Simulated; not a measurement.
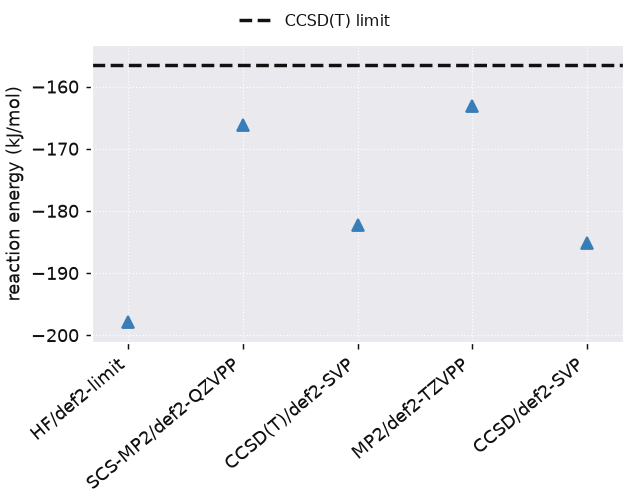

Electronic reaction energy of CH₇AlBN (CN[BH][AlH2]) + HF (F) → CH₅BFN (CNBF) + AlH₃ ([AlH3]) (SMILES in brackets) at several levels (functionals in def2-TZVPP unless a basis is named), isolated molecules at PBE0-D4 triple-zeta geometries, minima by their frequencies, no zero-point or thermal terms. The line is frozen-core CCSD(T) at the basis limit (MP2 extrapolated from triple and quadruple zeta, plus CCSD(T) less MP2 in a smaller set). The distance of SCS-MP2/def2-QZVPP, CCSD(T)/def2-SVP, MP2/def2-TZVPP and CCSD/def2-SVP to the limit includes basis error.

### What range do the values span, the line included?

From −198.0 kJ/mol (HF/def2-limit) to −156.5 kJ/mol (CCSD(T) limit).

### What do zero-point energy and temperature add?

Zero-point change −3.3 kJ/mol; at 298.15 K and 1 bar the CCSD(T) limit plus thermal terms gives an enthalpy of reaction of −162.8 and a free energy of −160.7 kJ/mol (harmonic PBE0-D4 modes, ideal gas).

Caveats: one conformer of each flexible molecule.
